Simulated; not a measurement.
# Generalised stacking fault on (112) of a Nb-Li solid solution (54 atoms): cost and accuracy of settings, part 3 of 3

Aim: see how far forces, energy and pressure of generalised stacking fault on (112) of a Nb-Li solid solution (54 atoms) move when the settings change, and what each change costs. A setting counts as converged where the r.m.s. difference of forces stays under 1 % of the r.m.s. force.

Kohn-Sham DFT, PBE, PAW (set soft_2), plane waves.

The cell: 30 Nb and 24 Li. The cell is under 6 Å thick along one periodic direction. The host structure and its lattice constant were typed by rule, without a check against the phase diagram.

So far. Step 10 (Cutoff 200 eV): Forces differ from the reference by 103 meV/Å r.m.s., 20 % of their size, far over a tolerance of 1 %; the energy by +1388 meV/atom and the pressure by +1.9 GPa. The setting is coarser than the default on purpose. Step 11 (A run with a doubtful setting): The fault in the input: a truncated density matrix for a cell without a gap (support_functions.accuracy = "low", support_functions.density_matrix.truncated = {} and scf.mixing.beta = 0.2). The fix is to keep the full density matrix.

**12. What each setting buys**

Each row is set against the plane-wave reference (Kohn-Sham DFT, PBE, PAW (set soft_2), plane waves; r.m.s. force component 0.527 eV/Å). Energies are set beside the reference only for runs with its functional, potentials and electron count. The program adds a Pulay correction for the finite basis to its stress, so pressure follows the cutoff otherwise than in a code without one. Times are for 4 threads of Intel Xeon Platinum 8375C at 2.90GHz (Ice Lake), shared host. The reference's time includes the DOS, ELF and grids, which some other runs skip.

```
                       run  Δ force, r.m.s. (meV/Å)  share of r.m.s. force (%)  Δ energy (meV/atom)  Δ pressure (GPa)  cycles     time  host memory (GiB)
                 reference                        -                          -                    -                 -       9     57 s                4.5
             cutoff 500 eV                    0.036                     0.0069               -0.330           -0.0017       9     64 s                4.9
           functional RPBE                     23.1                       4.39                    -              1.71      10     59 s                4.5
             accuracy high                     0.01                     0.0018                    0                 0      12     63 s                4.6
functional r2SCAN (500 eV)                     39.9                       7.58                    -            -0.531      17  2.7 min                5.7
            functional LDA                     97.4                       18.5                    -             -4.53       9     48 s                4.5
             Γ point alone                      612                        116                 -210             -2.22      11    7.3 s                1.3
     support functions low                     1.14                      0.217               -0.539            0.0187      19  2.1 min                2.1
             cutoff 200 eV                      103                       19.6                 1388              1.87       9     21 s                1.9
```

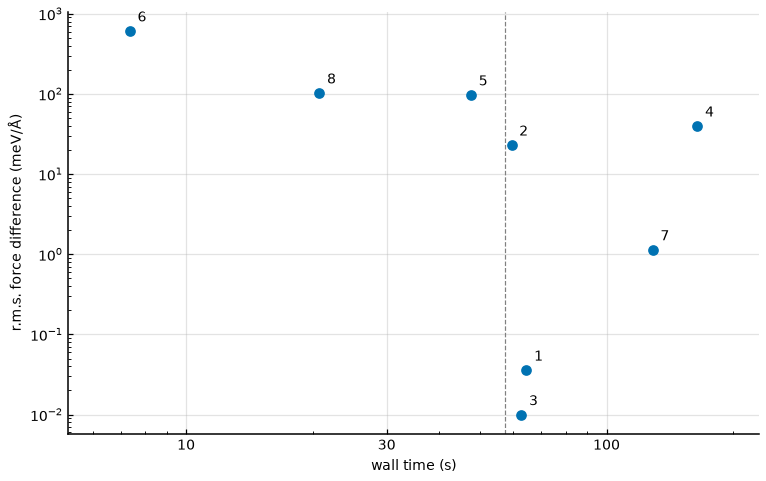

Force difference from the reference against wall time; the dashed line marks the reference's time. Points: 1 cutoff 500 eV; 2 functional RPBE; 3 accuracy high; 4 functional r2SCAN (500 eV); 5 functional LDA; 6 Γ point alone; 7 support functions low; 8 cutoff 200 eV.

**13. The reference in detail**

The comparisons rest on this run, so its electronic structure is set out here.

Length of the force by element:

| element | coordination | atoms | mean length of the force (eV/Å) | spread | least | most |
| --- | --- | --- | --- | --- | --- | --- |
| Li | all | 24 | 0.200 | 0.0919 | 0.0801 | 0.417 |
| Nb | all | 30 | 0.921 | 0.783 | 0.0953 | 2.52 |

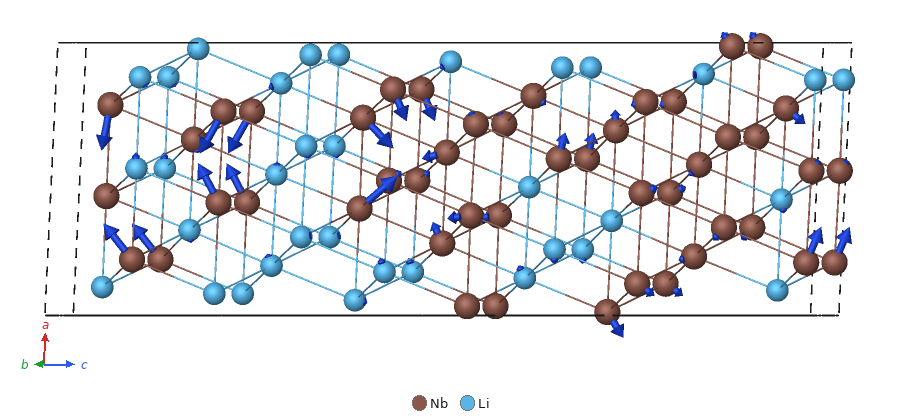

Forces as arrows; the longest in the cell is 2.52 eV/Å. Some periodic images of atoms are drawn too.

Density of states as counts of states in windows of 1 eV (from the Fermi level), total and the larger projections:

```csv
from (eV),to (eV),total,Nb d,Nb s,Li s
-18,-6,0.0,0.0,0.0,0.0
-6,-5,0.2,0.0,0.2,0.0
-5,-4,3.5,0.1,2.7,0.6
-4,-3,9.6,1.3,5.9,2.1
-3,-2,34.1,21.0,8.3,4.2
-2,-1,56.5,46.5,4.3,4.5
-1,0,69.5,59.4,3.2,3.8
0,1,53.1,42.1,3.0,3.0
```

The curve was stored every 0.10 eV, coarse against its broadening of 0.08 eV, so these counts are rough.

The stored curve holds about 173 of the 462 electrons; the rest, give or take the few that broadening carries across the Fermi level, lie in deeper levels below its range.

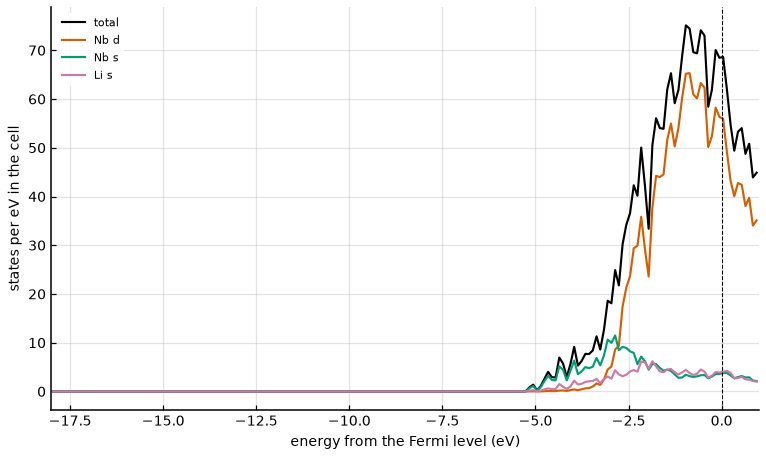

Total and projected density of states, with the broadening of the input.

The levels nearest the highest filled one (over half full), pooled over k-points and spins:

```
level less the highest filled one (eV)  occupation
                               -0.0245        1.27
                               -0.0186        1.21
                               -0.0078        1.10
                               -0.0078        1.10
                               -0.0042        1.07
                                     0        1.02
                                0.0053       0.973
                                0.0145       0.884
                                0.0175       0.856
                                0.0313       0.731
                                 0.033       0.717
                                 0.035       0.699
```

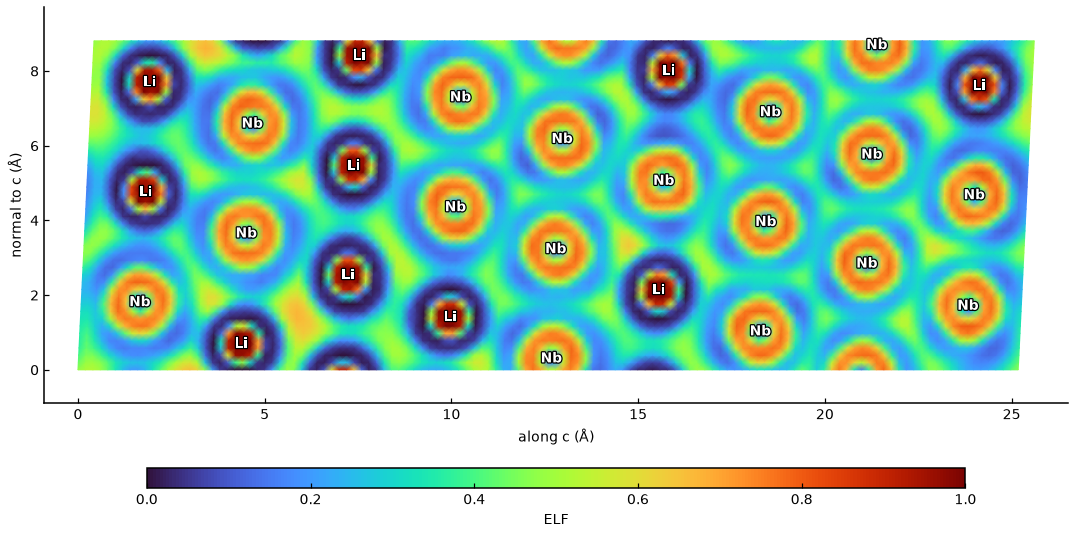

ELF in the ca plane at fractional y = 0.000, with atoms of Nb and Li within 0.2 Å of it. It is the smooth field of the valence electrons, not physical close to the nuclei. The map starts off the cell's origin, so that atoms lie inside it.

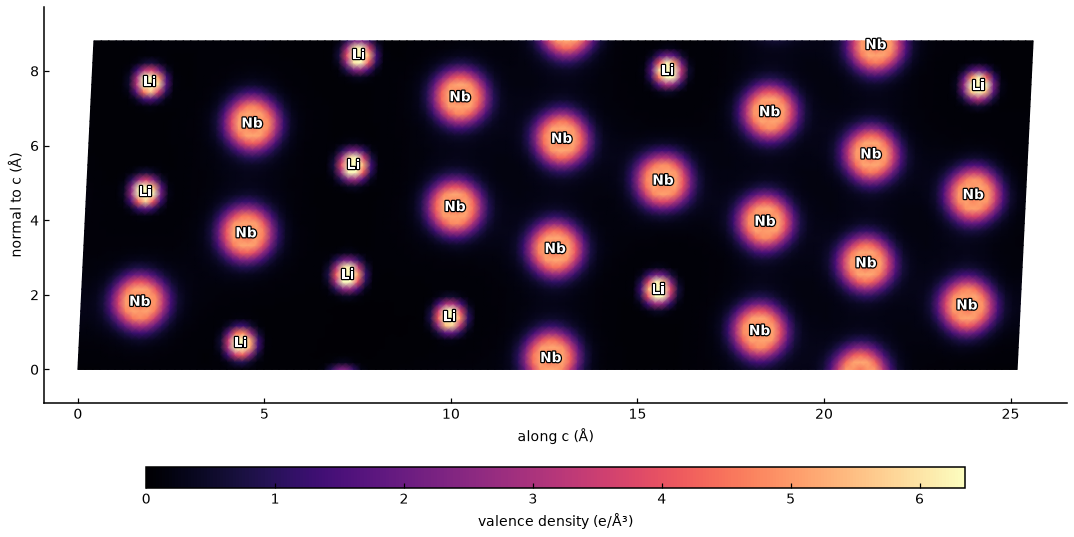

Valence density in the ca plane at fractional y = 0.000, with atoms of Nb and Li within 0.2 Å of it. It is the smooth field of the valence electrons, not physical close to the nuclei. The map starts off the cell's origin, so that atoms lie inside it.

Within 0.4 eV of the Fermi level the largest share is Nb d (87 % of the projected weight).

**14. Local order**

These statistics describe the geometry on which the runs were made.

Density 4.61 g/cm³, 19.72 Å³ an atom.

g(r), total and by pair (bins of 0.2 Å):

| r (Å) | total | Nb-Nb | Nb-Li | Li-Li |
| --- | --- | --- | --- | --- |
| 2.80 | 0.04 | 0.11 | 0.00 | 0.00 |
| 3.00 | 7.23 | 6.95 | 7.50 | 7.00 |
| 3.20 | 0.00 | 0.00 | 0.00 | 0.00 |
| 3.40 | 3.79 | 4.09 | 3.37 | 4.36 |
| 3.60 | 0.13 | 0.29 | 0.00 | 0.22 |
| 3.80 | 0.00 | 0.00 | 0.00 | 0.00 |
| 4.00 | 0.11 | 0.12 | 0.07 | 0.18 |
| 4.20 | 0.00 | 0.00 | 0.00 | 0.00 |
| 4.40 | 0.09 | 0.00 | 0.19 | 0.00 |
| 4.60 | 0.08 | 0.09 | 0.11 | 0.00 |
| 4.80 | 3.70 | 4.53 | 2.66 | 5.02 |
| 5.00 | 0.00 | 0.00 | 0.00 | 0.00 |
| 5.20 | 0.39 | 0.35 | 0.43 | 0.33 |
| 5.40 | 0.00 | 0.00 | 0.00 | 0.00 |
| 5.60 | 5.39 | 5.25 | 5.58 | 5.20 |
| 5.80 | 1.66 | 1.69 | 1.62 | 1.66 |
| 6.00 | 0.12 | 0.13 | 0.12 | 0.08 |
| 6.20 | 0.18 | 0.22 | 0.12 | 0.27 |
| 6.40 | 0.21 | 0.09 | 0.28 | 0.21 |
| 6.60 | 0.04 | 0.09 | 0.03 | 0.00 |
| 6.80 | 1.09 | 1.10 | 1.10 | 1.08 |
| 7.00 | 0.00 | 0.00 | 0.00 | 0.00 |
| 7.20 | 0.03 | 0.07 | 0.00 | 0.06 |
| 7.40 | 2.98 | 2.96 | 2.98 | 3.01 |
| 7.60 | 3.08 | 3.06 | 3.09 | 3.07 |
| 7.80 | 0.17 | 0.23 | 0.13 | 0.19 |

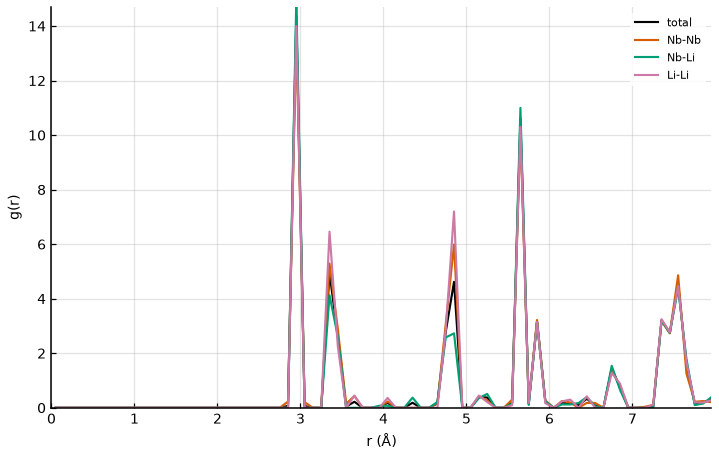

Pair distribution functions, with peaks cut at 14.

A closer look about Nb10, picked at random: 9 atoms, nearest first, numbered in the order of the input, with positions taken from that point.

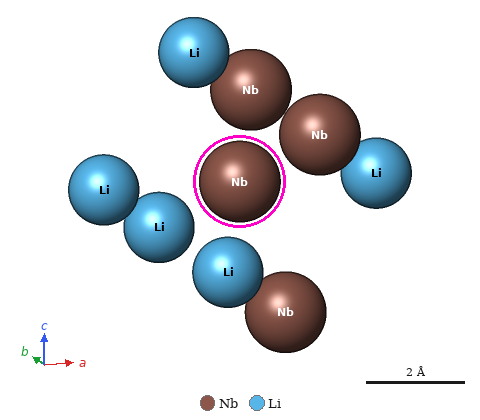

The atoms of the table, within 3.0 Å (arrows a, b, c point along x, y, z); some may hide others; the central atom is ringed.

| atom | x | y | z | distance (Å) | Fx | Fy | Fz (eV/Å) |
| --- | --- | --- | --- | --- | --- | --- | --- |
| Nb10 | 0.00 | 0.00 | 0.00 | 0.00 | -0.20 | -0.01 | 0.07 |
| Li11 | -2.92 | 0.01 | 0.00 | 2.92 | -0.23 | -0.01 | 0.04 |
| Li12 | 2.93 | 0.00 | 0.00 | 2.93 | 0.02 | 0.01 | -0.13 |
| Li8 | -1.00 | -2.40 | -1.37 | 2.94 | 0.41 | 0.00 | -0.04 |
| Li17 | -0.99 | 0.00 | 2.77 | 2.94 | 0.21 | 0.02 | 0.01 |
| Nb13 | 0.98 | 2.40 | 1.40 | 2.94 | -2.11 | 0.02 | -1.09 |
| Li8 | -1.00 | 2.41 | -1.37 | 2.94 | 0.41 | 0.00 | -0.04 |
| Nb13 | 0.98 | -2.40 | 1.40 | 2.95 | -2.11 | 0.02 | -1.09 |
| Nb4 | 0.98 | -0.01 | -2.80 | 2.97 | -2.22 | 0.07 | -0.31 |

**15. What came out**

* free energy per atom: -2619.4855 eV/atom
* density: 4.606 g/cm³
* pressure: -10.47 GPa
* r.m.s. force component: 0.5269 eV/Å
* wall time of the 9 DFT runs: 10 min

Tightening the reference moves its forces by 0.0069 % with a cutoff of 500 eV and 0.0018 % with the preset high at the same cutoff, within the tolerance. No finished run tests a denser k-mesh on its own, so convergence there is open, and in a cell without a clear gap sampling can be the largest error. Of the other numerical variants, support functions low (0.22 %) stays within 1 % of the reference; cutoff 200 eV (20 %) and Γ point alone (116 %) lie over 1 %. Among the changes of functional, dispersion, potentials or spin set against this reference, functional LDA moves the forces most, by 97 meV/Å r.m.s. (18 %). At 54 atoms the run with support functions low takes roughly 2.2 times the time of plane waves (whose run also made extra analyses, so the like-for-like ratio is larger), in 19 SCF cycles against 9. Differences between support functions and plane waves include what basis error the plane-wave run still has.

60 levels are partly filled, by over 2 % (on the run's k-points), as in a metal.

What to keep in mind: The geometry was built by rule, was displaced at random and isn't relaxed at this level: its force components are 0.53 eV/Å r.m.s. The pressure of -10 GPa says that the cell would shrink at this level of theory.

[Logs are printed without paths, hosts, clocks, repeated set-up lines and the standing remarks that a program may print on its own settings, such as how far it seeks lower states.]

[Hosts, paths, dates, database ids (printed as entryN), source tags and the programs' standing remarks are cut or masked in the printed files.]
